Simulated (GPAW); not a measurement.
# VGe2N4 monolayer: dipole along the normal against field, fitted and tested on a withheld row

System: VGe2N4 monolayer, 4 N, 2 Ge and 1 V in the cell. Cell as run: a = 2.973, b = 2.973, c = 25.437 Å, angles 90.0, 90.0, 120.0°, 7 atoms. From the study “VGe2N4 monolayer in an electric field”.

Method: GPAW, PAW setups; layer in a repeated cell with vacuum, relaxation of atoms and in-plane cell; induced dipole against applied field (GPAW 26.7.0). Settings shared by all rows: cutoff 500 eV. One magnetic start was tried; another order may lie lower. The layer's cell and atoms come from the relaxation; spin-orbit coupling and temperature are left out.

Results; the value marked ? is withheld:

```tsv
field (V/Å)	dipole along the normal (e·Å)
-0.2	-0.0711
-0.1	-0.0355
-0.05	-0.0178
0	0.0016
0.05	0.0178
0.1	?
0.2	0.0711
0.3	0.1067
```

Fit the rows given and predict the dipole along the normal at field = 0.1 V/Å.

**Law.** In a weak field the induced dipole is proportional to the field, so the points should lie on a straight line whose intercept is the permanent dipole. In symbols, p = c0 + c1 F, with dipole along the normal in e·Å.

**Fit.** Least squares on 7 rows: the means are 0.0285714 for F and 0.0104 for the value; the sums about the means are Sxx = 0.179286 and Sxy = 0.0637. So c1 = Sxy/Sxx = 0.355299 and c0 = 0.0104 − c1 × 0.0285714 = 2.4861e-4.

```tsv
field (V/Å)	computed	fit	computed − fit
-0.2	-0.0711	-0.07081	-0.00029
-0.1	-0.0355	-0.03528	-0.00022
-0.05	-0.0178	-0.01752	-0.00028
0	0.0016	0.00025	0.00135
0.05	0.0178	0.01801	-0.00021
0.2	0.0711	0.07131	-0.00021
0.3	0.1067	0.10684	-0.00014
```

The slope, 0.355 e Å²/V, is the response of the cell; times 14.40 eV Å it is a polarisability volume α of 5.12 Å³. Over the cell's area of 7.655 Å², 4πα/A = 8.4 Å, which in a slab model is d (1 − 1/ε).

**Prediction.** At field = 0.1 V/Å the law predicts 0.03578 e·Å. The computed value is 0.0356 e·Å, 0.00018 below the prediction (0.5 % of it). The row lies between fitted rows, so this is an interpolation. The miss is smaller than the rms residual of the fit, 0.00055.

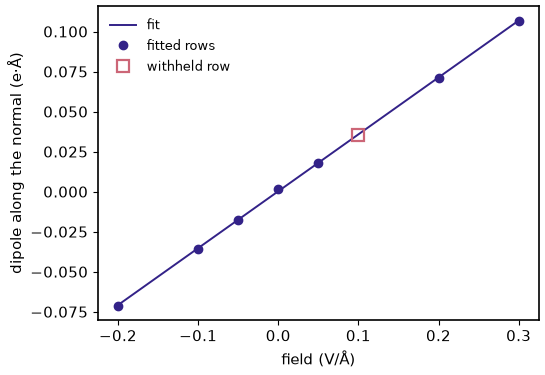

The rows, the fitted law and the withheld row.

Wall times in the study that this comes from, which may hold more runs than are used here (GPAW, whole script, PBE, spin-polarised, VGe2N4, 7 atoms, k-mesh 12×12, cutoff 500 eV): 8 runs, 87 s to 5.6 min each, on 1 thread of Intel Xeon 6975P-C (Granite Rapids), shared host.

[Logs are printed without paths, hosts, clocks, repeated set-up lines and the standing remarks that a program may print on its own settings, such as how far it seeks lower states.]

[Hosts, paths, dates, database ids (printed as entryN), source tags and the programs' standing remarks are cut or masked in the printed files.]
